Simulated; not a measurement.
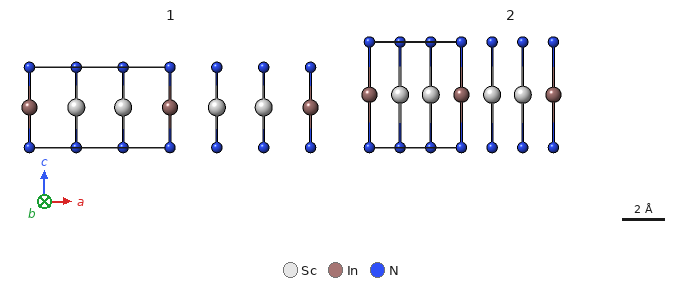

Two geometries of solid Sc2InN3 (a generated structure, set up in P6/mmm) (coarse preliminary run), drawn at one scale. One is the start of a relaxation, the other its converged end. A ball-and-stick model of the cell of the calculation, repeated 2 × 1 × 1 with one cell outlined, seen along the b axis.

Level of theory: DFT PBE, scalar-relativistic, plane waves, PAW. (plane-wave cutoff 420 eV; k-point mesh 6 × 6 × 4; occupations gaussian; smearing width 0.1 eV; collinear spin; cell and atoms relaxed; force threshold 0.04 eV/Å; at most 70 steps)

Question: Which one is relaxed?

Answer: Structure 1 is the relaxed one. Over 19 accepted moves (24 points after the start) the energy falls by 1019 meV per atom. All forces vanish by symmetry, so only the cell relaxes. Pressure: −7.57 GPa at the start and 0.03 GPa at the end. The line search rejected the trial step at point 7 of the run. At 4 points the geometry stayed and the basis and grid were re-selected for the new cell (energy shift of 63.7 meV per atom at most each time). No atom moves by more than 0.005 Å relative to the cell. The drawn cell changes as follows: a = b 5.092 → 7.779 Å (+52.8 %), c 5.061 → 3.846 Å (−24.0 %); the volume changes by +77.4 %. Among the contacts that change: Sc–Sc 2.940 → 4.491 Å, In–Sc 2.940 → 4.491 Å, N–Sc 2.530 → 1.923 Å, In–N 2.530 → 1.923 Å. The space group stays P6/mmm (No. 191). The program noted that the starting moments weren't kept. The run may lie on a higher electronic state than the lowest, so the end point isn't shown to be the ground-state structure.

Timing: the PBE cell relaxation behind this (6 atoms in its input) took 7.2 min on one thread of Arm Neoverse V2, with a peak memory of 0.6 GiB. Command: `dft run input.yaml --threads 1 --pin off --max-ram 2560MiB --backend cpu --events-out ev --progress --plain --runs-dir out`. The host was shared, and the program was a development build.
